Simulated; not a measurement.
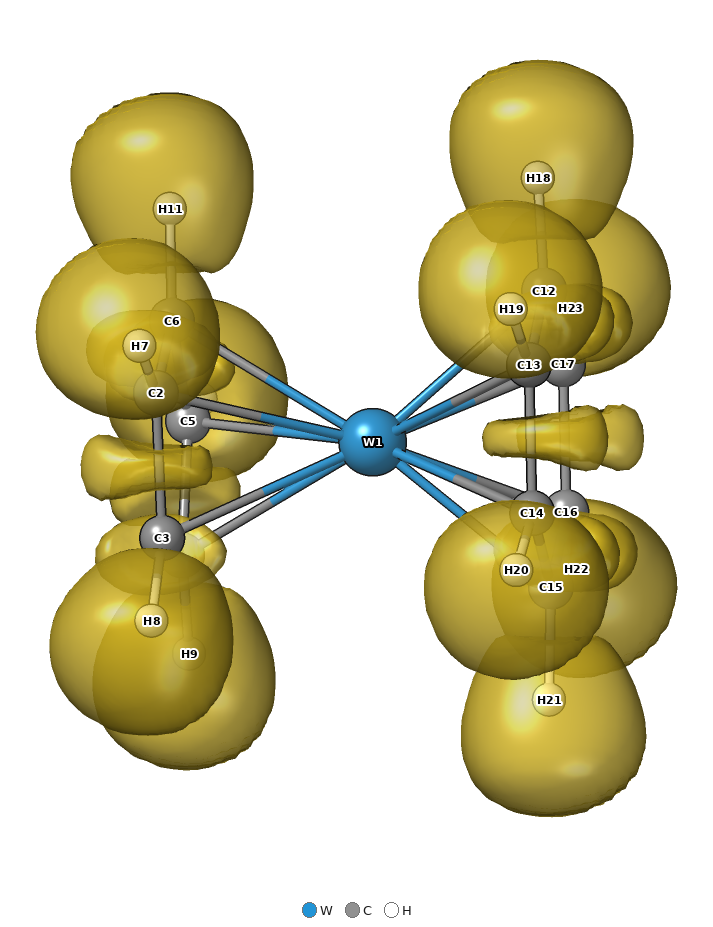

Figure 1: C$_{11}$H$_{11}$W (doublet). Isosurface of the ELF at 0.8 (yellow), seen across its widest extent. Core shells and regions of very low density are left out.

Geometry: PBE-D4/def2-SVP; core potentials replace the inner electrons of W.

Theory: UKS PBE0-D4/def2-TZVP.

The calculation's input:

```
crystal:
  periodic: [false, false, false]
  atoms:
    - {symbol: W, position_ang: [0.000761, -0.003583, 0.024460]}
    - {symbol: C, position_ang: [1.213750, 0.105876, 1.998920]}
    - {symbol: C, position_ang: [0.472994, -1.128168, 1.997240]}
    - {symbol: C, position_ang: [-0.929381, -0.804765, 1.993643]}
    - {symbol: C, position_ang: [-1.055188, 0.628772, 1.991749]}
    - {symbol: C, position_ang: [0.269086, 1.191522, 1.995687]}
    - {symbol: H, position_ang: [2.306128, 0.201599, 2.021953]}
    - {symbol: H, position_ang: [0.902053, -2.137326, 2.018701]}
    - {symbol: H, position_ang: [-1.756872, -1.524477, 2.011579]}
    - {symbol: H, position_ang: [-1.995688, 1.193108, 2.007568]}
    - {symbol: H, position_ang: [0.515562, 2.260177, 2.015390]}
    - {symbol: C, position_ang: [0.495793, 1.357656, -1.684788]}
    - {symbol: C, position_ang: [1.424292, 0.253952, -1.686869]}
    - {symbol: C, position_ang: [0.932923, -1.101049, -1.695468]}
    - {symbol: C, position_ang: [-0.486005, -1.353603, -1.701887]}
    - {symbol: C, position_ang: [-1.413609, -0.251025, -1.701416]}
    - {symbol: C, position_ang: [-0.923636, 1.103746, -1.692910]}
    - {symbol: H, position_ang: [0.868787, 2.390277, -1.640720]}
    - {symbol: H, position_ang: [2.505315, 0.446456, -1.642567]}
    - {symbol: H, position_ang: [1.638831, -1.942314, -1.654017]}
    - {symbol: H, position_ang: [-0.860072, -2.386183, -1.663909]}
    - {symbol: H, position_ang: [-2.494822, -0.444458, -1.662100]}
    - {symbol: H, position_ang: [-1.631003, 1.943811, -1.650249]}
basis:
  gaussian: {orbitals: def2-TZVP, initial_orbitals: start.molden}
magnetization: {spin_polarized: true, initial_magnetization: 1}
hamiltonian: {xc: pbe0, dispersion: d4}
scf: {omitted_lower_state_checks: [starts]}
output: {orbitals: {seedname: orbitals}}
```

Run with:

```sh
dft run in.yaml --threads 4 --pin off --events-out ev --progress --plain --max-ram 6963MiB
```

Question: Describe the localisation domains.

Answer: The surface consists of eleven regions between bonded C–C atoms (shared pairs) and eleven regions around hydrogen nuclei. Along the contacts the grid gives the following. C–C (1.44 Å): the ELF peaks at about 0.95 between the atoms: localised, covalent bonding. C–W (2.24 Å): the ELF peaks at about 0.70 in the valence shell of C, 0.7 Å from its nucleus, and is about 0.20 at the midpoint.

Run time: the PBE0-D4/def2-TZVP single point behind this (23 atoms in its input) took 86 s of wall time on 4 threads of Intel Xeon at 2.5 GHz. The host was shared, and the program was a development build.
